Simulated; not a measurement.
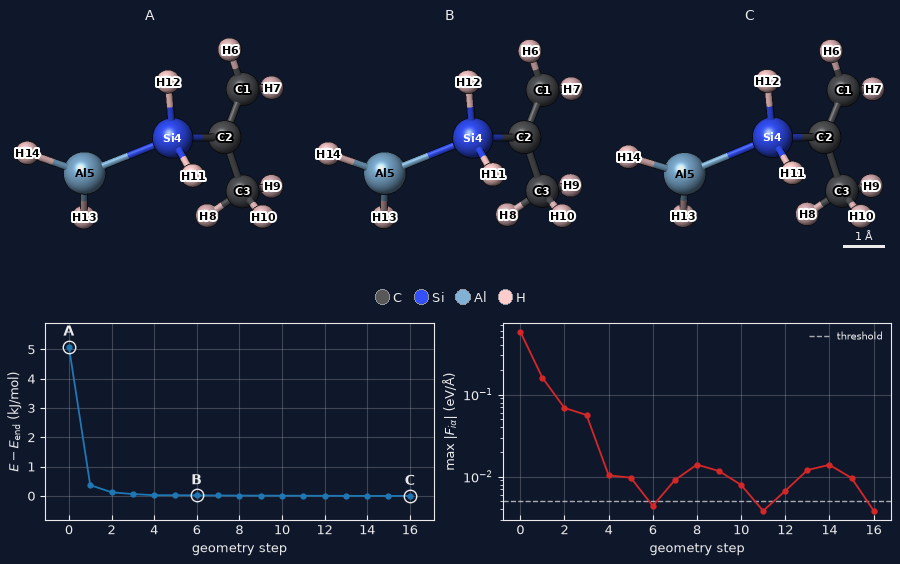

Frames of a relaxation of C3H9AlSi, marked on the history of the run. The picture is a ball-and-stick view, seen at a tilt.

The start comes from PBE-D4/def2-SVP.

Method: RKS PBE0-D4/def2-TZVP.

Input
```yaml
crystal:
  periodic: [false, false, false]
  atoms:
    - {symbol: C, position_ang: [-0.379126, 1.622232, 1.242048]}
    - {symbol: C, position_ang: [0.053921, 0.425614, 0.787278]}
    - {symbol: C, position_ang: [1.482249, -0.033515, 0.952978]}
    - {symbol: Si, position_ang: [-1.131921, -0.720439, -0.152905]}
    - {symbol: Al, position_ang: [-0.460768, -0.889752, -2.520188]}
    - {symbol: H, position_ang: [-1.424176, 1.952975, 1.123833]}
    - {symbol: H, position_ang: [0.303911, 2.320036, 1.761038]}
    - {symbol: H, position_ang: [1.959086, -0.245263, -0.029286]}
    - {symbol: H, position_ang: [2.101242, 0.722965, 1.478041]}
    - {symbol: H, position_ang: [1.533621, -0.982283, 1.530093]}
    - {symbol: H, position_ang: [-1.071062, -2.107335, 0.457367]}
    - {symbol: H, position_ang: [-2.546376, -0.219821, 0.011898]}
    - {symbol: H, position_ang: [1.094562, -0.764234, -2.910843]}
    - {symbol: H, position_ang: [-1.528263, -1.110381, -3.702553]}
basis:
  gaussian: {orbitals: def2-TZVP}
hamiltonian: {xc: pbe0, dispersion: d4}
relax: {f_tol: 0.005, max_steps: 150}
```

Run as
```bash
dft run in.yaml --threads 4 --pin off --events-out ev --progress --plain --max-ram 10444MiB
```

**Describe the path.**

After 16 geometry steps the energy has fallen by 5.10 kJ/mol. The largest force component goes from 0.58 to 0.0039 eV/Å. The forces were under the threshold at step 6 (counted from 0), but the run went on from there. The atom that moves furthest after the best rigid fit is H14 (0.12 Å). Largest moves by element: H 0.12 Å, C 0.04 Å, Si 0.03 Å, Al 0.02 Å. Some distances before and after: C2–Si4 1.898 → 1.877 Å, C1–C2 1.351 → 1.332 Å, Si4–H11 1.516 → 1.498 Å, Si4–H12 1.509 → 1.492 Å. From step 0 to 6: H atoms move most (0.04 Å), energy −5.07 kJ/mol. From step 6 to 16: H14 moves most (0.11 Å), energy −0.02 kJ/mol.

Cost: the PBE0-D4/def2-TZVP relaxation behind this (14 atoms in its input) needed 26 s of wall time on 4 threads of AMD EPYC 9R45. The host was shared, so the time is rough. The program was a development build.
